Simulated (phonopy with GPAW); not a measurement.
# How the atoms of CaI₂ vibrate

A single layer of CaI₂ with a hexagonal cell, 3.5 Å from its lowest to its highest nuclei, a = 4.354 Å in the plane. Drawn is one of the zone-centre modes. The arrows give direction and relative size of each atom's displacement. Modes computed with LDA in GPAW and phonopy by finite displacements in a 1 × 1 × 1 supercell.

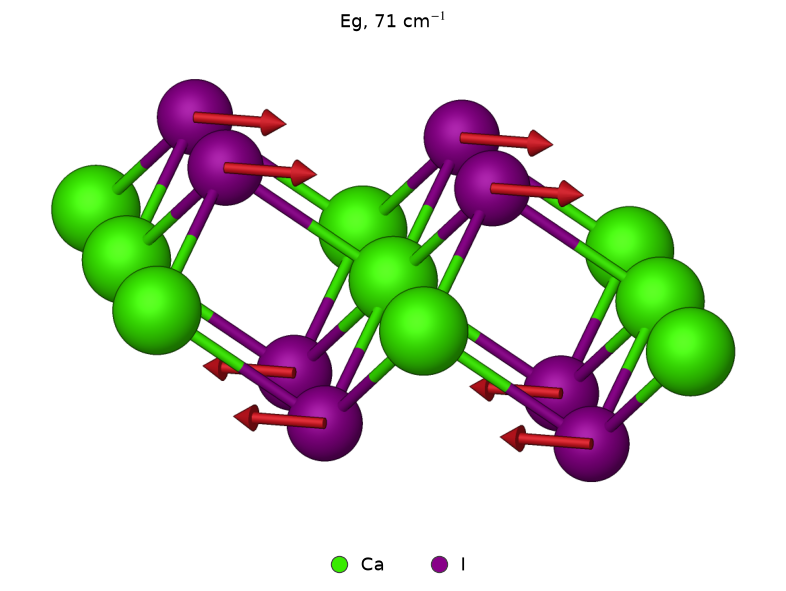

The Eg mode at 71 cm⁻¹ is twofold, so the motion can also point elsewhere; in it only I atoms move.

Run time: 89 s on 2 MPI ranks of Arm Neoverse V1, shared host (GPAW, forces on displaced supercells, LDA, CaI2, 3 atoms, k-mesh 6×6×1, supercell 1×1×1).
